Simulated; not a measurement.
# Layer-resolved density of states of H/Nb(110)

The density of states of H/Nb(110), projected onto the atoms of each layer (PBE, 6 × 6 k-points in the plane). Symbols along the top name the layers, the dashed line is the Fermi level. The brightest or darkest 1 % of values share one colour.

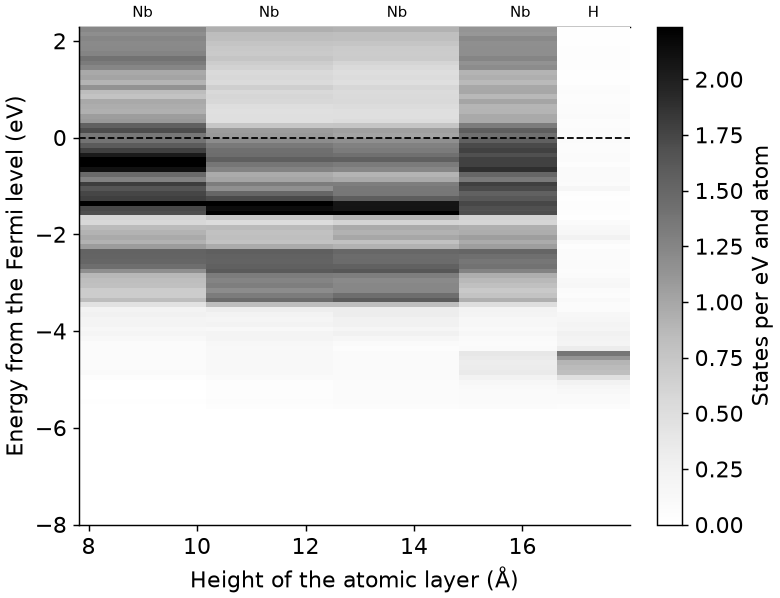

The filled H states in this window gather around −4.7 eV: 66 % of them lie within 0.75 eV of it. Within 1 eV of the Fermi level the Nb layer at 9.0 Å has the most states, 1.49 per eV and atom, and the H layer at 17.3 Å (one atom a cell, where full layers have four) the fewest, 0.07. There is one H atom to 30.8 Å² of surface. H sits on the upper face alone. The lower face is bare. Only some of the empty bands were computed, so the map stops below the last of them and may lack states near its top.

Measured cost: 3.7 min on 4 threads of Arm Neoverse V2, shared host (relaxation of atoms and DOS, PBE, Nb16H, 17 atoms, k-mesh 6×6×1, cutoff 420 eV).
